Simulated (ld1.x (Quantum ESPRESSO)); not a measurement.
# Hafnium: generating and testing a TM potential, part 2 of 2

Aim: build the potential from the settings below, then test how well it stands in for the atom: other configurations, scattering, ghost states and the plane-wave cutoff that it needs.

ld1.x (Quantum ESPRESSO) 7.5; LDA (PW92), scalar-relativistic. The steps go on from the part before.

### Step 3. Transferability test

Input file Hf.test.in:

```
 &input
   title='Hf', zed=72., rel=1, dft='PW', iswitch=2,
   config='[Xe] 4f14 5d2 6s2 6p0'
 /
 &test
   file_pseudo='Hf.UPF', nconf=10,
   configts(1)='5d2 6s2 6p0',
   configts(2)='5d2 6s1 6p0',
   configts(3)='5d2 6s0 6p0',
   configts(4)='5d1 6s0 6p0',
   configts(5)='5d3 6s0 6p0',
   configts(6)='5d1 6s2 6p1',
   configts(7)='5d2 6s0 6p2',
   configts(8)='5d2.5 6s1.5 6p0',
   configts(9)='5d2 6s2 6p0', lsdts(9)=1,
   configts(10)='5d2 6s1 6p0', lsdts(10)=1
 /
```

On the command line:

```
$ ld1.x < Hf.test.in > Hf.test.out
```

Hf.test.out, the pseudopotential blocks, each with the warnings that came before it:

```text
     ---------------------- Testing the pseudopotential ----------------------

     Hf
     scalar relativistic calculation

     atomic number is 72.00   valence charge is  4.00
     dft =PW   lsd =0 sic =0 latt =0  beta=0.20 tr2=1.0E-14
     mesh =1271 r(mesh) =  99.31870 xmin = -7.00 dx = 0.01250

     n l     nl             e AE (Ry)        e PS (Ry)    De AE-PS (Ry)
     3 2     5D   1( 2.00)       -0.21095       -0.21095        0.00000
     1 0     6S   1( 2.00)       -0.38671       -0.38671       -0.00000
     2 1     6P   1( 0.00)       -0.10768       -0.10768       -0.00000

     eps = 5.6E-15  iter = 15

     Etot =  -30138.398915 Ry,  -15069.199457 Ha, -410053.806854 eV
     Etotps =    -5.602075 Ry,      -2.801038 Ha,     -76.220119 eV

     Ekin =       5.038896 Ry,       2.519448 Ha,      68.557673 eV
     Encl =     -14.741632 Ry,      -7.370816 Ha,    -200.570123 eV
     Ehrt =       4.896228 Ry,       2.448114 Ha,      66.616576 eV
     Ecxc =      -1.621546 Ry,      -0.810773 Ha,     -22.062259 eV
     Epseu=       0.825979 Ry,       0.412989 Ha,      11.238014 eV

     ---------------------- End of pseudopotential test ----------------------

     Warning: n=2, l=1 expected 0 nodes, found 1
     ---------------------- Testing the pseudopotential ----------------------

     Hf
     scalar relativistic calculation

     atomic number is 72.00   valence charge is  4.00
     dft =PW   lsd =0 sic =0 latt =0  beta=0.20 tr2=1.0E-14
     mesh =1271 r(mesh) =  99.31870 xmin = -7.00 dx = 0.01250

     n l     nl             e AE (Ry)        e PS (Ry)    De AE-PS (Ry)
     3 2     5D   1( 2.00)       -0.69686       -0.69715        0.00029
     1 0     6S   1( 1.00)       -0.82716       -0.82425       -0.00291
     2 1     6P   1( 0.00)       -0.47902       -0.60578        0.12676  !

     eps = 7.0E-15  iter = 10

     Etot =  -30137.796912 Ry,  -15068.898456 Ha, -410045.616194 eV
     Etotps =    -5.001046 Ry,      -2.500523 Ha,     -68.042702 eV
     dEtot_ae =       0.602002 Ry
     dEtot_ps =       0.601029 Ry,   Delta E=       0.000973 Ry

     Ekin =       5.372934 Ry,       2.686467 Ha,      73.102486 eV
     Encl =     -12.766528 Ry,      -6.383264 Ha,    -173.697457 eV
     Ehrt =       3.166224 Ry,       1.583112 Ha,      43.078672 eV
     Ecxc =      -1.269991 Ry,      -0.634996 Ha,     -17.279111 eV
     Epseu=       0.496315 Ry,       0.248157 Ha,       6.752709 eV

     ---------------------- End of pseudopotential test ----------------------

     ---------------------- Testing the pseudopotential ----------------------

     Hf
     scalar relativistic calculation

     atomic number is 72.00   valence charge is  4.00
     dft =PW   lsd =0 sic =0 latt =0  beta=0.20 tr2=1.0E-14
     mesh =1271 r(mesh) =  99.31870 xmin = -7.00 dx = 0.01250

     n l     nl             e AE (Ry)        e PS (Ry)    De AE-PS (Ry)
     3 2     5D   1( 2.00)       -1.25059       -1.24668       -0.00391
     1 0     6S   1( 0.00)       -1.30776       -1.29465       -0.01311  !
     2 1     6P   1( 0.00)       -0.89097       -0.89097        0.00000

     eps = 7.4E-15  iter =  9

     Etot =  -30136.731536 Ry,  -15068.365768 Ha, -410031.121014 eV
     Etotps =    -3.942183 Ry,      -1.971092 Ha,     -53.636138 eV
     dEtot_ae =       1.667378 Ry
     dEtot_ps =       1.659892 Ry,   Delta E=       0.007487 Ry

     Ekin =       5.636183 Ry,       2.818092 Ha,      76.684178 eV
     Encl =     -10.392102 Ry,      -5.196051 Ha,    -141.391756 eV
     Ehrt =       1.724477 Ry,       0.862238 Ha,      23.462699 eV
     Ecxc =      -0.910741 Ry,      -0.455370 Ha,     -12.391258 eV

     ---------------------- End of pseudopotential test ----------------------

     ---------------------- Testing the pseudopotential ----------------------

     Hf
     scalar relativistic calculation

     atomic number is 72.00   valence charge is  4.00
     dft =PW   lsd =0 sic =0 latt =0  beta=0.20 tr2=1.0E-14
     mesh =1271 r(mesh) =  99.31870 xmin = -7.00 dx = 0.01250

     n l     nl             e AE (Ry)        e PS (Ry)    De AE-PS (Ry)
     3 2     5D   1( 1.00)       -2.01575       -1.98434       -0.03141  !
     1 0     6S   1( 0.00)       -1.91941       -1.88470       -0.03471  !
     2 1     6P   1( 0.00)       -1.41430       -1.41430        0.00000

     eps = 5.1E-15  iter =  5

     Etot =  -30135.107137 Ry,  -15067.553568 Ha, -410009.019934 eV
     Etotps =    -2.331105 Ry,      -1.165553 Ha,     -31.716301 eV
     dEtot_ae =       3.291778 Ry
     dEtot_ps =       3.270970 Ry,   Delta E=       0.020808 Ry

     Ekin =       3.208898 Ry,       1.604449 Ha,      43.659277 eV
     Encl =      -5.607951 Ry,      -2.803976 Ha,     -76.300066 eV
     Ehrt =       0.467186 Ry,       0.233593 Ha,       6.356392 eV
     Ecxc =      -0.399238 Ry,      -0.199619 Ha,      -5.431903 eV

     ---------------------- End of pseudopotential test ----------------------

     ---------------------- Testing the pseudopotential ----------------------

     Hf
     scalar relativistic calculation

     atomic number is 72.00   valence charge is  4.00
     dft =PW   lsd =0 sic =0 latt =0  beta=0.20 tr2=1.0E-14
     mesh =1271 r(mesh) =  99.31870 xmin = -7.00 dx = 0.01250

     n l     nl             e AE (Ry)        e PS (Ry)    De AE-PS (Ry)
     3 2     5D   1( 3.00)       -0.60535       -0.60425       -0.00109
     1 0     6S   1( 0.00)       -0.77223       -0.76468       -0.00755  !
     2 1     6P   1( 0.00)       -0.44363       -0.44363        0.00000

     eps = 4.5E-15  iter =  9

     Etot =  -30137.647773 Ry,  -15068.823886 Ha, -410043.587044 eV
     Etotps =    -4.856666 Ry,      -2.428333 Ha,     -66.078303 eV
     dEtot_ae =       0.751142 Ry
     dEtot_ps =       0.745410 Ry,   Delta E=       0.005732 Ry

     Ekin =       7.140703 Ry,       3.570351 Ha,      97.154211 eV
     Encl =     -14.075684 Ry,      -7.037842 Ha,    -191.509434 eV
     Ehrt =       3.463478 Ry,       1.731739 Ha,      47.123017 eV
     Ecxc =      -1.385163 Ry,      -0.692581 Ha,     -18.846097 eV

     ---------------------- End of pseudopotential test ----------------------

     BEWARE! Errors in PS-KS equations
     Warning: n=3, l=2 expected 0 nodes, found 1
     ---------------------- Testing the pseudopotential ----------------------

     Hf
     scalar relativistic calculation

     atomic number is 72.00   valence charge is  4.00
     dft =PW   lsd =0 sic =0 latt =0  beta=0.20 tr2=1.0E-14
     mesh =1271 r(mesh) =  99.31870 xmin = -7.00 dx = 0.01250

     n l     nl             e AE (Ry)        e PS (Ry)    De AE-PS (Ry)
     3 2     5D   1( 1.00)       -0.38266       -0.79844        0.41578  !
     1 0     6S   1( 2.00)       -0.49439       -0.88833        0.39395  !
     2 1     6P   1( 1.00)       -0.17400       -0.17400        0.00000

     eps = 8.0E-15  iter = 25

     Etot =  -30138.245384 Ry,  -15069.122692 Ha, -410051.717954 eV
     Etotps =    -5.283465 Ry,      -2.641733 Ha,     -71.885204 eV
     dEtot_ae =       0.153531 Ry
     dEtot_ps =       0.318610 Ry,   Delta E=      -0.165079 Ry

     Ekin =       3.129488 Ry,       1.564744 Ha,      42.578855 eV
     Encl =     -11.167579 Ry,      -5.583790 Ha,    -151.942655 eV
     Ehrt =       2.887554 Ry,       1.443777 Ha,      39.287179 eV
     Ecxc =      -1.171794 Ry,      -0.585897 Ha,     -15.943068 eV
     Epseu=       1.038865 Ry,       0.519433 Ha,      14.134485 eV

     ---------------------- End of pseudopotential test ----------------------

     BEWARE! Errors in PS-KS equations
     ---------------------- Testing the pseudopotential ----------------------

     Hf
     scalar relativistic calculation

     atomic number is 72.00   valence charge is  4.00
     dft =PW   lsd =0 sic =0 latt =0  beta=0.20 tr2=1.0E-14
     mesh =1271 r(mesh) =  99.31870 xmin = -7.00 dx = 0.01250

     n l     nl             e AE (Ry)        e PS (Ry)    De AE-PS (Ry)
     3 2     5D   1( 2.00)       -0.38133       -1.24668        0.86535  !
     1 0     6S   1( 0.00)       -0.51360       -0.50649       -0.00711  !
     2 1     6P   1( 2.00)       -0.19883       -0.19883        0.00000

     eps = 1.1E-16  iter = 21

     Etot =  -30137.805780 Ry,  -15068.902890 Ha, -410045.736842 eV
     Etotps =    -4.339852 Ry,      -2.169926 Ha,     -59.046689 eV
     dEtot_ae =       0.593135 Ry
     dEtot_ps =       1.262224 Ry,   Delta E=      -0.669089 Ry

     Ekin =       5.238515 Ry,       2.619257 Ha,      71.273625 eV
     Encl =     -10.392102 Ry,      -5.196051 Ha,    -141.391754 eV
     Ehrt =       1.724477 Ry,       0.862238 Ha,      23.462698 eV
     Ecxc =      -0.910741 Ry,      -0.455370 Ha,     -12.391258 eV

     ---------------------- End of pseudopotential test ----------------------

     ---------------------- Testing the pseudopotential ----------------------

     Hf
     scalar relativistic calculation

     atomic number is 72.00   valence charge is  4.00
     dft =PW   lsd =0 sic =0 latt =0  beta=0.20 tr2=1.0E-14
     mesh =1271 r(mesh) =  99.31870 xmin = -7.00 dx = 0.01250

     n l     nl             e AE (Ry)        e PS (Ry)    De AE-PS (Ry)
     3 2     5D   1( 2.50)       -0.18157       -0.18192        0.00035
     1 0     6S   1( 1.50)       -0.37206       -0.37076       -0.00130
     2 1     6P   1( 0.00)       -0.10270       -0.10239       -0.00032

     eps = 6.5E-15  iter = 12

     Etot =  -30138.307356 Ry,  -15069.153678 Ha, -410052.561135 eV
     Etotps =    -5.510837 Ry,      -2.755419 Ha,     -74.978758 eV
     dEtot_ae =       0.091559 Ry
     dEtot_ps =       0.091238 Ry,   Delta E=       0.000320 Ry

     Ekin =       5.811662 Ry,       2.905831 Ha,      79.071692 eV
     Encl =     -15.273551 Ry,      -7.636775 Ha,    -207.807248 eV
     Ehrt =       4.999023 Ry,       2.499511 Ha,      68.015172 eV
     Ecxc =      -1.652295 Ry,      -0.826147 Ha,     -22.480612 eV
     Epseu=       0.604323 Ry,       0.302162 Ha,       8.222239 eV

     ---------------------- End of pseudopotential test ----------------------

     ---------------------- Testing the pseudopotential ----------------------

     Hf
     scalar relativistic calculation

     atomic number is 72.00   valence charge is  4.00
     dft =PW   lsd =1 sic =0 latt =0  beta=0.20 tr2=1.0E-14
     mesh =1271 r(mesh) =  99.31870 xmin = -7.00 dx = 0.01250

     n l     nl             e AE (Ry)        e PS (Ry)    De AE-PS (Ry)
     3 2     5D   1( 2.00)       -0.23758       -0.26064        0.02306  !
     1 0     6S   1( 1.00)       -0.40814       -0.41095        0.00281
     2 1     6P   1( 0.00)       -0.11781       -0.11781        0.00000
     3 2     5D   2( 0.00)       -0.16818       -0.09766       -0.07052  !
     1 0     6S   2( 1.00)       -0.35398       -0.33336       -0.02062  !
     2 1     6P   2( 0.00)       -0.09224       -0.09224        0.00000

     eps = 3.9E-15  iter = 12

     Etot =  -30138.433544 Ry,  -15069.216772 Ha, -410054.278013 eV
     Etotps =    -5.684606 Ry,      -2.842303 Ha,     -77.343008 eV
     dEtot_ae =      -0.034630 Ry
     dEtot_ps =      -0.082531 Ry,   Delta E=       0.047901 Ry

     Ekin =       5.307662 Ry,       2.653831 Ha,      72.214421 eV
     Encl =     -15.011222 Ry,      -7.505611 Ha,    -204.238083 eV
     Ehrt =       4.951201 Ry,       2.475601 Ha,      67.364522 eV
     Ecxc =      -1.726117 Ry,      -0.863059 Ha,     -23.485023 eV
     Epseu=       0.793870 Ry,       0.396935 Ha,      10.801156 eV

     ---------------------- End of pseudopotential test ----------------------

     ---------------------- Testing the pseudopotential ----------------------

     Hf
     scalar relativistic calculation

     atomic number is 72.00   valence charge is  4.00
     dft =PW   lsd =1 sic =0 latt =0  beta=0.20 tr2=1.0E-14
     mesh =1271 r(mesh) =  99.31870 xmin = -7.00 dx = 0.01250

     n l     nl             e AE (Ry)        e PS (Ry)    De AE-PS (Ry)
     3 2     5D   1( 2.00)       -0.73908       -0.76454        0.02546  !
     1 0     6S   1( 1.00)       -0.86983       -0.86894       -0.00090
     2 1     6P   1( 0.00)       -0.50765       -0.50765        0.00000
     3 2     5D   2( 0.00)       -0.62021       -0.41568       -0.20453  !
     1 0     6S   2( 0.00)       -0.74292       -0.64162       -0.10131  !
     2 1     6P   2( 0.00)       -0.41597       -0.41597        0.00000

     eps = 4.1E-15  iter = 12

     Etot =  -30137.884319 Ry,  -15068.942160 Ha, -410046.805425 eV
     Etotps =    -5.167806 Ry,      -2.583903 Ha,     -70.311580 eV
     dEtot_ae =       0.514596 Ry
     dEtot_ps =       0.434270 Ry,   Delta E=       0.080326 Ry

     Ekin =       5.559593 Ry,       2.779797 Ha,      75.642122 eV
     Encl =     -13.024968 Ry,      -6.512484 Ha,    -177.213712 eV
     Ehrt =       3.235706 Ry,       1.617853 Ha,      44.024019 eV
     Ecxc =      -1.465543 Ry,      -0.732771 Ha,     -19.939725 eV
     Epseu=       0.527406 Ry,       0.263703 Ha,       7.175718 eV

     ---------------------- End of pseudopotential test ----------------------
```

2 tests gave no usable energy difference (5d1 6s2 6p1; 5d2 6s0 6p2).

The tests as a table, with energies relative to 5d2 6s2 6p0. Spin-polarised rows fill open shells by Hund's rule and count from the unpolarised reference. A star marks tests that logged a warning.

```tsv
valence configuration	charge	ΔE all-electron (eV)	error AE − PS (meV)
5d2 6s1 6p0 *	+1	8.191	+13
5d2 6s0 6p0	+2	22.686	+102
5d1 6s0 6p0	+3	44.787	+283
5d3 6s0 6p0	+1	10.220	+78
5d2.5 6s1.5 6p0	0	1.246	+4.4
5d2 6s2 6p0 (spin-polarised)	0	-0.471	+652
5d2 6s1 6p0 (spin-polarised)	+1	7.001	+1093
```

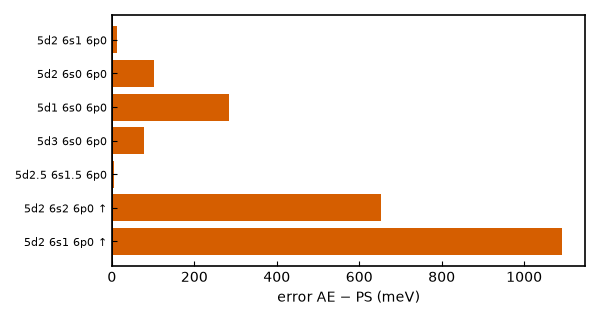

Error of the potential in each test configuration; ↑ marks spin-polarised tests.

### Step 4. Scattering by logarithmic derivatives

Taken from the files of the generation run. The phase is arctan(r·u′/u) with u = r·R, unwrapped, with energies in Ry. A pole is an energy at which the radial function vanishes at the test radius. The pseudo phase is shifted by a multiple of π to meet the all-electron one at the reference energy. Levels narrower than the energy grid can be missing from the poles. The last column is the largest difference on the grid between −1 and +1 Ry.

```tsv
channel	radius (bohr)	reference (Ry)	poles AE	poles PS	window around the reference with phases within 0.05 rad (Ry)	largest difference near zero (rad)
s	3.92	-0.39	0.15, 3.77	0.15, 3.48	below 1.6	0.002
p	3.92	-0.11	0.93, 4.84	-0.23, 0.98, 4.53	-0.2 to 2.4	3.134
d	3.92	-0.21	-0.06, 2.44	-0.06, 2.46	below 4.2	0.013
```

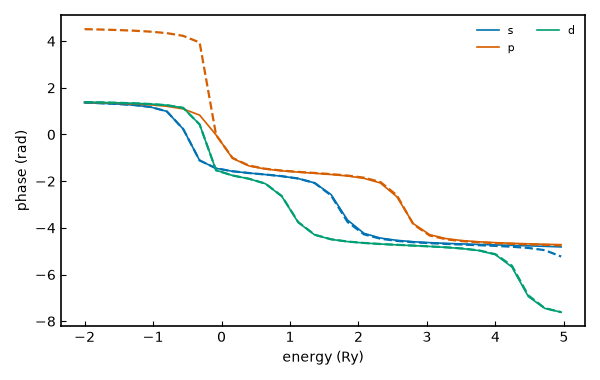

Phases by channel: all-electron solid, pseudo dashed.

### Step 5. Plane-wave convergence, by spherical Bessel functions

This step uses the generator's waves and projectors in a separate script. Basis: spherical Bessel functions vanishing at 20 bohr, q² up to the cutoff; potential fixed at the reference.

All-electron valence levels (Ry): 6s -0.3867, 6p -0.1077, 5d -0.2109. The lowest levels of each channel (Ry) by cutoff; the last column sums, over occupied levels, occupation times the distance from the level at 400 Ry. A positive value at high cutoff is not a bound level.

```tsv
cutoff (Ry)	s #1	s #2	p #1	p #2	d #1	f #1	Σ f·Δε (mRy)
8	-1.0171	-0.3458	-0.1076	0.0472	-0.0832	0.1050	337.5
10	-1.5090	-0.3722	-0.1077	0.0471	-0.1244	0.1050	202.2
15	-1.9741	-0.3844	-0.1502	-0.1077	-0.1842	0.1050	58.1
18	-2.0431	-0.3850	-0.1990	-0.1077	-0.2036	0.1050	18.1
21	-2.0479	-0.3851	-0.2208	-0.1077	-0.2085	0.1050	8.0
25	-2.0480	-0.3856	-0.2308	-0.1077	-0.2104	0.1050	3.4
30	-2.0502	-0.3863	-0.2321	-0.1077	-0.2109	0.1050	1.0
35	-2.0516	-0.3864	-0.2321	-0.1077	-0.2109	0.1050	0.7
40	-2.0517	-0.3864	-0.2323	-0.1077	-0.2109	0.1050	0.6
45	-2.0518	-0.3865	-0.2324	-0.1077	-0.2109	0.1050	0.4
400	-2.0524	-0.3867	-0.2325	-0.1077	-0.2109	0.1050	0.0
```

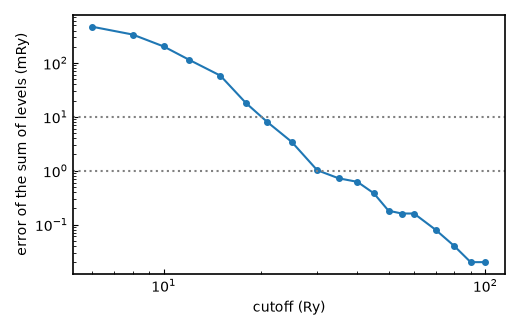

Occupation-weighted error of the valence levels against the cutoff; the dotted lines mark 10 and 1 mRy.

The sum stays within 10 mRy from 21 Ry and within 1 mRy from 35 Ry. The sum leaves out empty levels, which can need more. Ghost test: ghost states, bound below the all-electron valence or empty levels of the same l: s at -27.9 eV, p at -3.2 eV.

### Step 6. Summary of results

The summary covers parts 1 to 2.

```
                                                quantity                                         value
               cutoffs for 10 and 1 mRy, occupied levels                               21 Ry and 35 Ry
                                            bound ghosts                 s at -27.92 eV, p at -3.16 eV
         largest test error (AE − PS), unpolarised tests  +283 meV, for 5d1 6s0 6p0 (2 tests unsolved)
largest phase difference near zero energy, channels read                                     3.134 rad
```

A bound ghost (s, p) makes it unfit for use: electrons can fall into a state that the atom doesn't have. By total energies transferability is poor: the largest error is 283 meV on 44.8 eV, for 5d1 6s0 6p0. The spin-polarised tests miss by far more, up to 1093 meV (5d2 6s1 6p0). Of the tests 2 gave no usable energy difference, which is a warning in itself. By its cutoff, 21 Ry for the looser tolerance, it is soft on the atom at that tolerance. Of the channels read, p scatters worst near zero energy, by up to 3.13 rad. A step near π is an extra or missing state, not a misfit of shape. The pseudo curves have a pole with no partner nearby in the atom's: p at -0.23 Ry.

Timing: the run behind this took 2.4 s on one thread of Arm Neoverse V1. The machine was shared with other jobs.
